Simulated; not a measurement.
# 2H-WSSe bilayer, like faces together: electron bands

2H-WSSe bilayer, like faces together, a = 3.220 Å in the plane. The plot shows bands computed with PBE (a plane-wave cutoff of 420 eV and 18 × 18 × 1 k-points). Zero is the top of the valence band.

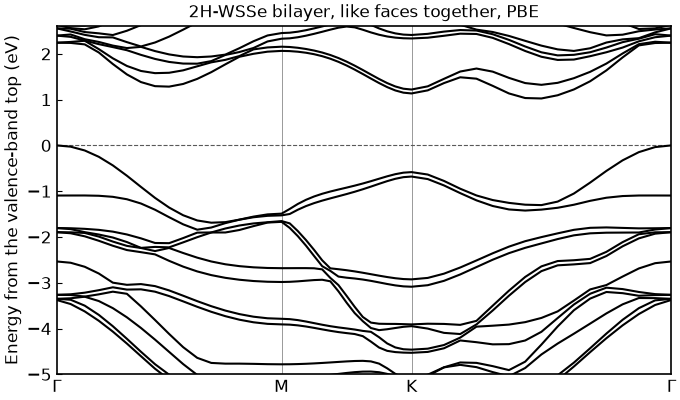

**Where on the path is the highest filled state?** At Γ.

**Where is the bottom of the conduction band?** Between K and Γ (about 50 % of the way from K).

**Is the gap on this path direct, and how large is it?** Indirect, 1.03 eV; the smallest vertical gap is 1.72 eV.

PBE as a rule gives too small a gap, so the measured one is probably larger. Spin–orbit coupling is left out.

Run time: 28 s on 4 threads of Arm Neoverse V2, shared host (SCF, bands and DOS, PBE-D3(BJ), WSeS, 6 atoms, k-mesh 18×18×1, cutoff 420 eV).
